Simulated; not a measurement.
# C4H8Si: an energy map over two coordinates

A grid of calculations on C₄H₈Si, SMILES CC=C=C[SiH3], to see where the energy is lowest and how it rises around there.

Method: RKS PBE0-D4/def2-SVP; program: unnamed code.

## Step 1: Starting geometry

SMILES `CC=C=C[SiH3]`, 13 atoms, charge 0, spin multiplicity 1.

Atoms are counted from 1 here; the program's logs count them from 0.

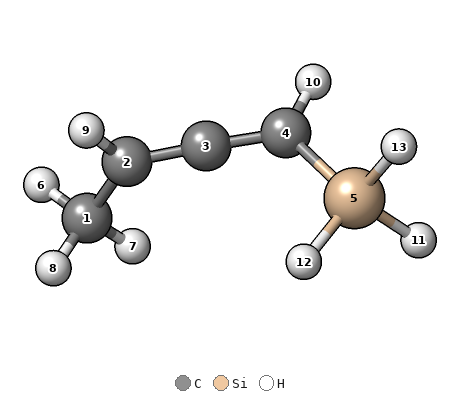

As it starts; carbon grey, silicon light orange, hydrogen white; atoms are numbered from 1 in the order of the file.

Geometry (Å):

```mol
C4H8Si
  3D, bonds by distance, orders not assigned

 13 12  0  0  0  0  0  0  0  0999 V2000
   -2.0854    0.9305    0.8590 C   0  0
   -0.6251    0.7220    1.1718 C   0  0
    0.3255    0.5194    0.2782 C   0  0
    1.2572    0.2780   -0.6261 C   0  0
    1.6829   -1.4689   -1.1803 Si  0  0
   -2.4358    1.9156    1.2346 H   0  0
   -2.2800    0.8864   -0.2298 H   0  0
   -2.7108    0.1579    1.3553 H   0  0
   -0.3278    0.7475    2.2382 H   0  0
    1.8065    1.1306   -1.0734 H   0  0
    1.4347   -1.6352   -2.6589 H   0  0
    0.8374   -2.4522   -0.4199 H   0  0
    3.1410   -1.7663   -0.9341 H   0  0
  1  2  8  0
  1  6  8  0
  1  7  8  0
  1  8  8  0
  2  3  8  0
  2  9  8  0
  3  4  8  0
  4  5  8  0
  4 10  8  0
  5 11  8  0
  5 12  8  0
  5 13  8  0
M  END
```

This geometry comes from a loose relaxation at PBE in a small basis, which is not shown.

## Step 2: The minimum at this level

The input, input.yaml:

```yaml
crystal:
  periodic: [false, false, false]
  atoms:
    - { symbol: C, position_ang: [-2.085429, 0.930493, 0.858956] }
    - { symbol: C, position_ang: [-0.625128, 0.72203, 1.171838] }
    - { symbol: C, position_ang: [0.325517, 0.519415, 0.278166] }
    - { symbol: C, position_ang: [1.257249, 0.278022, -0.626066] }
    - { symbol: Si, position_ang: [1.682876, -1.468926, -1.180251] }
    - { symbol: H, position_ang: [-2.43579, 1.91562, 1.234617] }
    - { symbol: H, position_ang: [-2.279999, 0.886415, -0.229757] }
    - { symbol: H, position_ang: [-2.710814, 0.157864, 1.355328] }
    - { symbol: H, position_ang: [-0.327776, 0.747508, 2.23816] }
    - { symbol: H, position_ang: [1.806462, 1.13062, -1.073419] }
    - { symbol: H, position_ang: [1.434676, -1.635154, -2.658946] }
    - { symbol: H, position_ang: [0.837416, -2.452242, -0.419876] }
    - { symbol: H, position_ang: [3.14104, -1.766266, -0.93405] }
basis:
  gaussian: { orbitals: def2-SVP }
hamiltonian:
  xc: pbe0
  dispersion: d4
output:
  forces: true
relax:
  f_tol: 0.003
  max_steps: 120
```

On the command line:

```console
$ dft run input.yaml --threads 1 --pin off --max-ram 2560MiB --backend cpu --events-out ev --progress --plain --runs-dir out
```

The log of the run, cut to the lines that bear on the results:

```text
Warning: RAYON_NUM_THREADS=1 ignored (pool sized by the plan → 1); use --threads N
[...]
Functional definition: PBE0
[...]
1280 factors; integrals over basis functions are off by at most 3.4e-4 eV
[...]
mean field -12140.20386165 eV, -446.1442629900 hartree, gradient 1.6e-5 eV, S^2 0.000000; 0 other end points of the search recorded, 0 dependent functions left out
[...]
reference -12140.20389417 eV, -446.1442641852 hartree; 23, 23 occupied and 91, 91 virtual orbitals, 1280 factors
relax step   1: F+E_penalty+E_count = -12140.41469943 eV  Δ(F+E_penalty+E_count) = +0.000e0 eV  max|allowed force component| = 2.995e-1 eV/Å  Δτ_max = 0.0000 Å  (27 SCF iters, accepted)
[...]
relax step   4: F+E_penalty+E_count = -12140.43300532 eV  Δ(F+E_penalty+E_count) = -5.956e-5 eV  max|allowed force component| = 5.341e-2 eV/Å  Δτ_max = 0.0025 Å  (20 SCF iters, accepted)
[...]
relax step   7: F+E_penalty+E_count = -12140.43357697 eV  Δ(F+E_penalty+E_count) = -2.761e-5 eV  max|allowed force component| = 6.675e-3 eV/Å  Δτ_max = 0.0034 Å  (20 SCF iters, accepted)
[...]
relax step  10: F+E_penalty+E_count = -12140.43360618 eV  Δ(F+E_penalty+E_count) = -1.411e-5 eV  max|allowed force component| = 1.522e-2 eV/Å  Δτ_max = 0.0076 Å  (23 SCF iters, accepted)
[...]
relax step  13: F+E_penalty+E_count = -12140.43361885 eV  Δ(F+E_penalty+E_count) = +4.185e-6 eV  max|allowed force component| = 7.631e-3 eV/Å  Δτ_max = 0.0033 Å  (20 SCF iters, rejected (line search))
[...]
mean field -12140.22150904 eV, -446.1449115194 hartree, gradient 1.7e-5 eV, S^2 0.000000; 1 other end points of the search recorded, 0 dependent functions left out
[...]
reference -12140.22154138 eV, -446.1449127079 hartree; 23, 23 occupied and 91, 91 virtual orbitals, 1280 factors
Total energy: -12140.43365829 eV, -446.1527078605 hartree
Atom 0 at    -2.072699     0.921962     0.860057 Å, force     0.001288     0.000109    -0.000041 eV/Å
Atom 1 at    -0.617175     0.719653     1.160186 Å, force    -0.001471     0.001191    -0.000180 eV/Å
Atom 2 at     0.318969     0.520539     0.264482 Å, force     0.001736    -0.000334     0.000947 eV/Å
Atom 3 at     1.244683     0.279343    -0.632877 Å, force    -0.001126    -0.000997    -0.000218 eV/Å
Atom 4 at     1.670897    -1.460937    -1.172439 Å, force     0.002857     0.000054    -0.000230 eV/Å
Atom 5 at    -2.418859     1.899736     1.233063 Å, force    -0.000580     0.000646     0.000113 eV/Å
Atom 6 at    -2.271293     0.875747    -0.219443 Å, force    -0.000070    -0.000192    -0.000333 eV/Å
Atom 7 at    -2.685452     0.152260     1.357102 Å, force    -0.000168    -0.000317     0.000217 eV/Å
Atom 8 at    -0.307981     0.744521     2.213917 Å, force    -0.000354    -0.000819     0.000494 eV/Å
Atom 9 at     1.783659     1.129385    -1.076078 Å, force    -0.000310     0.000119    -0.000801 eV/Å
Atom 10 at     1.462731    -1.621486    -2.645724 Å, force    -0.001267    -0.000060     0.000116 eV/Å
Atom 11 at     0.804603    -2.430420    -0.440131 Å, force    -0.001048     0.000570    -0.000491 eV/Å
Atom 12 at     3.108217    -1.764902    -0.887414 Å, force     0.000513     0.000031     0.000407 eV/Å
Dipole moment:    -0.144701     0.121155     0.092952 e Å
```

It took 61 s on 1 thread of Arm Neoverse V2, shared host; peak memory 0.25 GiB.

Energy and force along the way:

| step | energy from step 1 (eV) | largest force component (eV/Å) |
| --- | --- | --- |
| 1 | 0.0000 | 0.2995 |
| 2 | -0.0178 | 0.0783 |
| 3 | -0.0182 | 0.0573 |
| 4 | -0.0183 | 0.0534 |
| 5 | -0.0185 | 0.0478 |
| 6 | -0.0188 | 0.0145 |
| 7 | -0.0189 | 0.0067 |
| 8 | -0.0189 | 0.0418 |
| 9 | -0.0189 | 0.0058 |
| 10 | -0.0189 | 0.0152 |
| 11 | -0.0189 | 0.0133 |
| 12 | -0.0189 | 0.0035 |
| 13 | -0.0189 | 0.0076 |
| 14 | -0.0189 | 0.0029 |

Bonds that changed most:

| bond | before (Å) | after (Å) | change (Å) |
| --- | --- | --- | --- |
| Si5–H11 | 1.509 | 1.497 | -0.012 |
| Si5–H13 | 1.508 | 1.497 | -0.012 |
| Si5–H12 | 1.503 | 1.492 | -0.011 |
| C4–Si5 | 1.882 | 1.871 | -0.010 |
| C2–C3 | 1.320 | 1.311 | -0.010 |
| C3–C4 | 1.321 | 1.312 | -0.009 |
| C2–H9 | 1.107 | 1.098 | -0.009 |
| C1–H8 | 1.111 | 1.102 | -0.009 |

## Step 3: The grid

- angle C2–C3–C4 (carried through 180): 11 values from 140 to 220 °
- change of the bonds C3–C2, C3–C4, all alike: 11 values from −0.144 to 0.223 Å

Nothing else is relaxed (all other coordinates rigid). Energies count from the relaxed molecule at the same level. Points are written as (first, second).

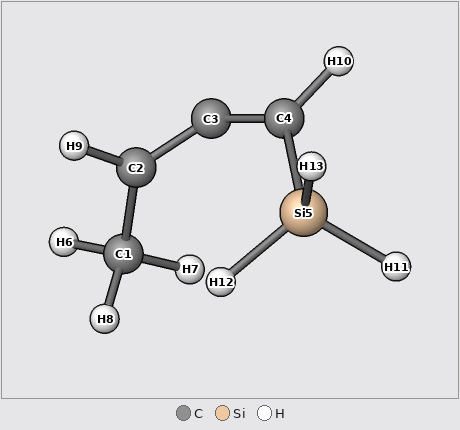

The geometry at (220°, −0.071 Å).

Of the runs on the grid, 3 are shown in the steps below; the others differ only in the two coordinates.

## Step 4: Grid point (220°, −0.071 Å)

The input, input.yaml:

```yaml
crystal:
  periodic: [false, false, false]
  atoms:
    - { symbol: C, position_ang: [-2.024068, 0.145426, 0.813526] }
    - { symbol: C, position_ang: [-0.556598, 0.2583, 1.102225] }
    - { symbol: C, position_ang: [0.318969, 0.520539, 0.264482] }
    - { symbol: C, position_ang: [1.077404, -0.128496, -0.472196] }
    - { symbol: Si, position_ang: [1.021547, -1.997214, -0.550511] }
    - { symbol: H, position_ang: [-2.598548, 0.876962, 1.40499] }
    - { symbol: H, position_ang: [-2.23951, 0.317775, -0.249853] }
    - { symbol: H, position_ang: [-2.400437, -0.854541, 1.0844] }
    - { symbol: H, position_ang: [-0.229708, 0.100954, 2.139025] }
    - { symbol: H, position_ang: [1.802735, 0.416592, -1.0937] }
    - { symbol: H, position_ang: [0.730452, -2.457518, -1.944449] }
    - { symbol: H, position_ang: [-0.041116, -2.49784, 0.369683] }
    - { symbol: H, position_ang: [2.340162, -2.581932, -0.151908] }
basis:
  gaussian: { orbitals: def2-SVP }
hamiltonian:
  xc: pbe0
  dispersion: d4
output:
  forces: true
```

On the command line:

```console
$ dft run input.yaml --threads 1 --pin off --max-ram 2560MiB --backend cpu --events-out ev --progress --plain --runs-dir out
```

The log of the run, cut to the lines that bear on the results:

```text
Warning: RAYON_NUM_THREADS=1 ignored (pool sized by the plan → 1); use --threads N
[...]
Functional definition: PBE0
[...]
1163 factors; integrals over basis functions are off by at most 1.4e-3 eV
[...]
mean field -12138.79013564 eV, -446.0923095173 hartree, gradient 1.4e-5 eV, S^2 0.000000; 0 other end points of the search recorded, 0 dependent functions left out
[...]
reference -12138.79016519 eV, -446.0923106033 hartree; 23, 23 occupied and 91, 91 virtual orbitals, 1163 factors
Total energy: -12139.02813881 eV, -446.1010559724 hartree
Atom 0 at    -2.024068     0.145426     0.813526 Å, force    -0.025684     0.268695     0.173622 eV/Å
Atom 1 at    -0.556598     0.258300     1.102225 Å, force    -5.584265     0.136000     5.120485 eV/Å
Atom 2 at     0.318969     0.520539     0.264482 Å, force     0.167809     1.460764    -0.082369 eV/Å
Atom 3 at     1.077404    -0.128496    -0.472196 Å, force     5.183098    -1.733905    -4.968409 eV/Å
Atom 4 at     1.021547    -1.997214    -0.550511 Å, force     0.206754     0.115010    -0.203533 eV/Å
Atom 5 at    -2.598548     0.876962     1.404990 Å, force    -0.096520    -0.023601    -0.014843 eV/Å
Atom 6 at    -2.239510     0.317775    -0.249853 Å, force     0.035513     0.002284    -0.015370 eV/Å
Atom 7 at    -2.400437    -0.854541     1.084400 Å, force     0.079992    -0.016789     0.060820 eV/Å
Atom 8 at    -0.229708     0.100954     2.139025 Å, force    -0.183148     0.108913     0.179206 eV/Å
Atom 9 at     1.802735     0.416592    -1.093700 Å, force     0.244184    -0.252125    -0.284207 eV/Å
Atom 10 at     0.730452    -2.457518    -1.944449 Å, force    -0.004814    -0.055344    -0.002254 eV/Å
Atom 11 at    -0.041116    -2.497840     0.369683 Å, force    -0.027851     0.032209     0.033829 eV/Å
Atom 12 at     2.340162    -2.581932    -0.151908 Å, force     0.004931    -0.042110     0.003025 eV/Å
Dipole moment:    -0.212066    -0.002411     0.147479 e Å
```

Run time: 5 s. Hardware: 1 thread of Arm Neoverse V2, shared host; peak memory 0.23 GiB.

Energy on the map's scale: 136 kJ/mol.

## Step 5: Grid point (180°, 0.003 Å)

The input, input.yaml:

```yaml
crystal:
  periodic: [false, false, false]
  atoms:
    - { symbol: C, position_ang: [-2.079433, 0.886917, 0.8665] }
    - { symbol: C, position_ang: [-0.621575, 0.6986, 1.164395] }
    - { symbol: C, position_ang: [0.318969, 0.520539, 0.264482] }
    - { symbol: C, position_ang: [1.243783, 0.25745, -0.632043] }
    - { symbol: Si, position_ang: [1.64913, -1.493857, -1.151639] }
    - { symbol: H, position_ang: [-2.437229, 1.856155, 1.25064] }
    - { symbol: H, position_ang: [-2.277534, 0.85068, -0.213471] }
    - { symbol: H, position_ang: [-2.682908, 0.104313, 1.354668] }
    - { symbol: H, position_ang: [-0.312628, 0.71511, 2.218363] }
    - { symbol: H, position_ang: [1.792851, 1.095865, -1.084899] }
    - { symbol: H, position_ang: [1.43896, -1.668744, -2.623006] }
    - { symbol: H, position_ang: [0.77136, -2.444478, -0.408352] }
    - { symbol: H, position_ang: [3.082734, -1.8117, -0.863058] }
basis:
  gaussian: { orbitals: def2-SVP }
hamiltonian:
  xc: pbe0
  dispersion: d4
output:
  forces: true
```

On the command line:

```console
$ dft run input.yaml --threads 1 --pin off --max-ram 2560MiB --backend cpu --events-out ev --progress --plain --runs-dir out
```

The log of the run, cut to the lines that bear on the results:

```text
Warning: RAYON_NUM_THREADS=1 ignored (pool sized by the plan → 1); use --threads N
[...]
Functional definition: PBE0
[...]
1164 factors; integrals over basis functions are off by at most 1.5e-3 eV
[...]
mean field -12140.21926173 eV, -446.1448289324 hartree, gradient 6.2e-5 eV, S^2 0.000000; 0 other end points of the search recorded, 0 dependent functions left out
[...]
reference -12140.21929401 eV, -446.1448301185 hartree; 23, 23 occupied and 91, 91 virtual orbitals, 1164 factors
Total energy: -12140.43161457 eV, -446.1526327552 hartree
Atom 0 at    -2.079433     0.886917     0.866500 Å, force     0.010148     0.018159    -0.005147 eV/Å
Atom 1 at    -0.621575     0.698600     1.164395 Å, force     0.127934     0.004024    -0.132877 eV/Å
Atom 2 at     0.318969     0.520539     0.264482 Å, force    -0.017044    -0.146334     0.018185 eV/Å
Atom 3 at     1.243783     0.257450    -0.632043 Å, force    -0.122642     0.114851     0.120411 eV/Å
Atom 4 at     1.649130    -1.493857    -1.151639 Å, force    -0.004634     0.000463     0.006106 eV/Å
Atom 5 at    -2.437229     1.856155     1.250640 Å, force    -0.005590     0.000500    -0.001287 eV/Å
Atom 6 at    -2.277534     0.850680    -0.213471 Å, force    -0.000464    -0.000721    -0.000080 eV/Å
Atom 7 at    -2.682908     0.104313     1.354668 Å, force     0.005074    -0.002260     0.002830 eV/Å
Atom 8 at    -0.312628     0.715110     2.218363 Å, force     0.005471     0.009807    -0.002944 eV/Å
Atom 9 at     1.792851     1.095865    -1.084899 Å, force     0.002689    -0.001935    -0.004772 eV/Å
Atom 10 at     1.438960    -1.668744    -2.623006 Å, force    -0.000892     0.001089    -0.000033 eV/Å
Atom 11 at     0.771360    -2.444478    -0.408352 Å, force    -0.000849     0.000815    -0.000663 eV/Å
Atom 12 at     3.082734    -1.811700    -0.863058 Å, force     0.000798     0.001542     0.000273 eV/Å
Dipole moment:    -0.145184     0.114372     0.092833 e Å
```

Wall time 4.6 s (1 thread of Arm Neoverse V2, shared host); peak memory 0.22 GiB.

On the map this point reads 0.20 kJ/mol.

## Step 6: Point (164°, 0.039 Å)

The input, input.yaml:

```yaml
crystal:
  periodic: [false, false, false]
  atoms:
    - { symbol: C, position_ang: [-2.052509, 1.192249, 0.840739] }
    - { symbol: C, position_ang: [-0.619546, 0.887827, 1.162454] }
    - { symbol: C, position_ang: [0.318969, 0.520539, 0.264482] }
    - { symbol: C, position_ang: [1.286983, 0.437041, -0.673697] }
    - { symbol: Si, position_ang: [1.863853, -1.206469, -1.357406] }
    - { symbol: H, position_ang: [-2.309154, 2.224993, 1.128098] }
    - { symbol: H, position_ang: [-2.258497, 1.072376, -0.231686] }
    - { symbol: H, position_ang: [-2.729242, 0.524914, 1.399] }
    - { symbol: H, position_ang: [-0.305385, 0.974516, 2.211433] }
    - { symbol: H, position_ang: [1.74675, 1.366081, -1.04111] }
    - { symbol: H, position_ang: [1.665185, -1.259222, -2.839778] }
    - { symbol: H, position_ang: [1.08975, -2.307621, -0.713306] }
    - { symbol: H, position_ang: [3.323539, -1.404824, -1.093779] }
basis:
  gaussian: { orbitals: def2-SVP }
hamiltonian:
  xc: pbe0
  dispersion: d4
output:
  forces: true
```

On the command line:

```console
$ dft run input.yaml --threads 1 --pin off --max-ram 2560MiB --backend cpu --events-out ev --progress --plain --runs-dir out
```

The log of the run, cut to the lines that bear on the results:

```text
Warning: RAYON_NUM_THREADS=1 ignored (pool sized by the plan → 1); use --threads N
[...]
Functional definition: PBE0
[...]
1165 factors; integrals over basis functions are off by at most 1.5e-3 eV
[...]
mean field -12140.05516642 eV, -446.1387985411 hartree, gradient 8.1e-5 eV, S^2 0.000000; 0 other end points of the search recorded, 0 dependent functions left out
[...]
reference -12140.05519946 eV, -446.1387997552 hartree; 23, 23 occupied and 91, 91 virtual orbitals, 1165 factors
Total energy: -12140.26281091 eV, -446.1464293353 hartree
Atom 0 at    -2.052509     1.192249     0.840739 Å, force     0.047343    -0.177911    -0.043133 eV/Å
Atom 1 at    -0.619546     0.887827     1.162454 Å, force     1.455539    -0.695750    -1.413717 eV/Å
Atom 2 at     0.318969     0.520539     0.264482 Å, force     0.134934     1.350888    -0.162763 eV/Å
Atom 3 at     1.286983     0.437041    -0.673697 Å, force    -1.579738    -0.436985     1.500405 eV/Å
Atom 4 at     1.863853    -1.206469    -1.357406 Å, force    -0.010152     0.016424     0.023009 eV/Å
Atom 5 at    -2.309154     2.224993     1.128098 Å, force     0.048801     0.005210     0.024474 eV/Å
Atom 6 at    -2.258497     1.072376    -0.231686 Å, force    -0.001125     0.005777     0.002433 eV/Å
Atom 7 at    -2.729242     0.524914     1.399000 Å, force    -0.031854     0.011014    -0.005887 eV/Å
Atom 8 at    -0.305385     0.974516     2.211433 Å, force     0.021913    -0.104871    -0.011577 eV/Å
Atom 9 at     1.746750     1.366081    -1.041110 Å, force    -0.092919     0.044080     0.098657 eV/Å
Atom 10 at     1.665185    -1.259222    -2.839778 Å, force     0.000078    -0.003186    -0.003492 eV/Å
Atom 11 at     1.089750    -2.307621    -0.713306 Å, force     0.002987    -0.008010    -0.005387 eV/Å
Atom 12 at     3.323539    -1.404824    -1.093779 Å, force     0.004193    -0.006680    -0.003023 eV/Å
Dipole moment:    -0.170386     0.178880     0.109600 e Å
```

Wall time 4.5 s (1 thread of Arm Neoverse V2, shared host); peak memory 0.22 GiB.

On the map this point reads 16 kJ/mol.

## Step 7: The map

121 points were computed. Energies in kJ/mol, from the relaxed molecule at the same level:

```tsv
change of the bonds C3–C2, C3–C4, all alike (Å) ↓, angle C2–C3–C4 (carried through 180) (°) →	140	148	156	164	172	180	188	196	204	212	220
0.223	243	235	229	224	222	221	221	223	228	234	244
0.186	191	181	173	168	165	164	164	168	173	182	194
0.149	145	133	123	117	113	112	113	117	125	135	150
0.113	107	93	82	74	70	69	71	76	85	97	115
0.076	78	61	48	40	35	33	36	42	53	68	88
0.039	61	41	27	16	11	9	13	20	33	50	74
0.003	58	36	19	8	2	0	4	13	27	48	75
−0.034	73	48	30	17	10	8	13	23	40	63	94
−0.071	111	83	62	48	40	39	44	56	75	101	136
−0.108	176	145	122	106	97	96	102	116	137	167	205
−0.144	271	237	211	194	184	183	190	206	229	262	305
```

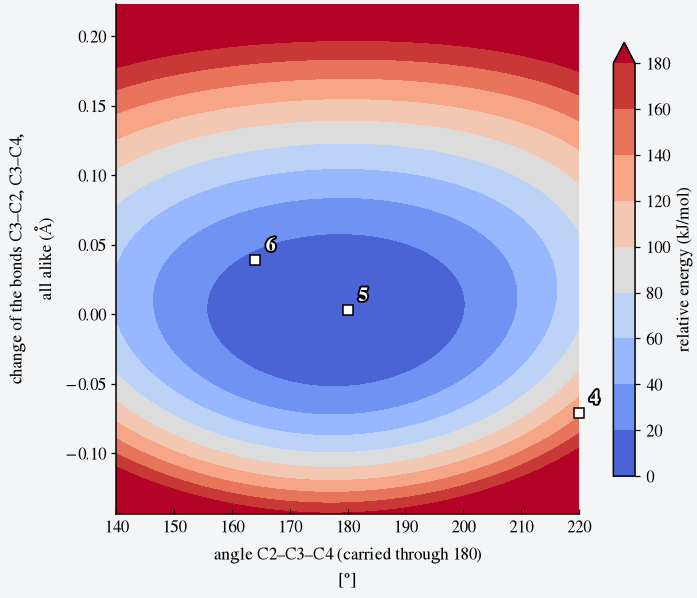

The map; numbers mark the steps of this session that print a point's run. Drawn: filled contours, one colour for all values above the top of the scale. Between grid points the surface is interpolated.

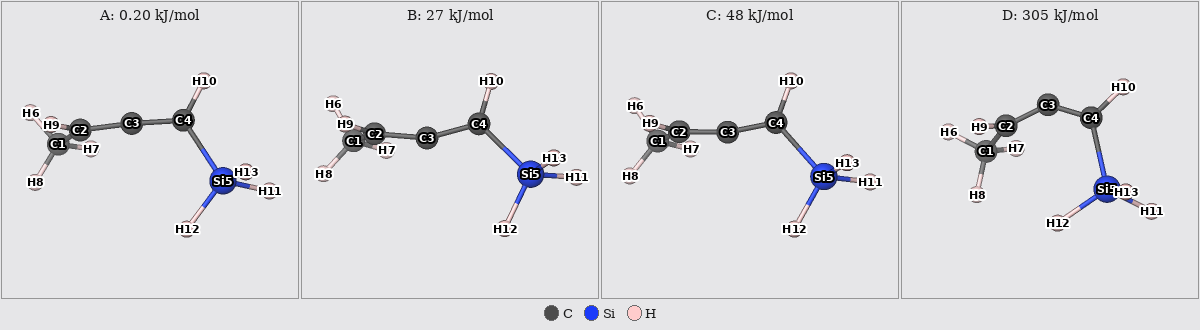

Structures on the grid, at one scale: A at (180°, 0.003 Å); B at (156°, 0.039 Å); C at (164°, −0.071 Å); D at (220°, −0.144 Å).

The dipole moment (D) at each point:

| change of the bonds C3–C2, C3–C4, all alike (Å) ↓, angle C2–C3–C4 (carried through 180) (°) → | 140 | 148 | 156 | 164 | 172 | 180 | 188 | 196 | 204 | 212 | 220 |
| --- | --- | --- | --- | --- | --- | --- | --- | --- | --- | --- | --- |
| 0.223 | 2.41 | 2.08 | 1.79 | 1.55 | 1.37 | 1.27 | 1.24 | 1.29 | 1.41 | 1.59 | 1.81 |
| 0.186 | 2.34 | 2.01 | 1.73 | 1.49 | 1.32 | 1.22 | 1.19 | 1.23 | 1.34 | 1.51 | 1.71 |
| 0.149 | 2.27 | 1.95 | 1.67 | 1.44 | 1.27 | 1.17 | 1.13 | 1.17 | 1.27 | 1.42 | 1.63 |
| 0.113 | 2.20 | 1.89 | 1.61 | 1.39 | 1.22 | 1.12 | 1.08 | 1.11 | 1.20 | 1.35 | 1.55 |
| 0.076 | 2.13 | 1.83 | 1.56 | 1.34 | 1.18 | 1.07 | 1.03 | 1.05 | 1.14 | 1.28 | 1.47 |
| 0.039 | 2.07 | 1.77 | 1.51 | 1.30 | 1.14 | 1.03 | 0.99 | 1.00 | 1.08 | 1.22 | 1.40 |
| 0.003 | 2.02 | 1.72 | 1.47 | 1.26 | 1.10 | 0.99 | 0.94 | 0.96 | 1.03 | 1.16 | 1.34 |
| −0.034 | 1.97 | 1.67 | 1.42 | 1.22 | 1.06 | 0.96 | 0.91 | 0.91 | 0.98 | 1.11 | 1.29 |
| −0.071 | 1.92 | 1.63 | 1.39 | 1.19 | 1.03 | 0.93 | 0.87 | 0.88 | 0.94 | 1.06 | 1.24 |
| −0.108 | 1.89 | 1.60 | 1.35 | 1.16 | 1.00 | 0.90 | 0.84 | 0.85 | 0.91 | 1.03 | 1.21 |
| −0.144 | 1.86 | 1.57 | 1.33 | 1.13 | 0.98 | 0.88 | 0.82 | 0.82 | 0.88 | 1.00 | 1.18 |

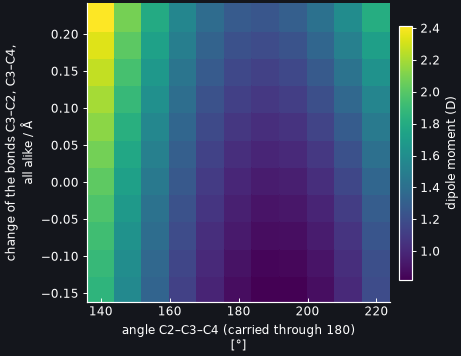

The dipole moment over the grid. The picture shows one coloured cell a grid point.

## Step 8: Summary of results

| quantity | value |
| --- | --- |
| lowest point | (180°, 0.003 Å), 0.20 kJ/mol |
| highest computed point | (220°, −0.144 Å), 305 kJ/mol above the lowest |
| dipole moment (D) | 0.82 at (196°, −0.144 Å) to 2.41 at (140°, 0.223 Å); 0.99 at the lowest point |
| time for the whole task | 11 min on 1 thread, shared host |

What this shows: The lowest computed point is at (180°, 0.003 Å), 0.20 kJ/mol from the relaxed molecule at the same level. The grid is coarse, so the true minimum lies between grid points and may sit elsewhere than the lowest one. It is the only kind of minimum in the scanned range. The highest computed point, (220°, −0.144 Å), lies 305 kJ/mol above the lowest. Round the minimum the two coordinates are nearly uncoupled.
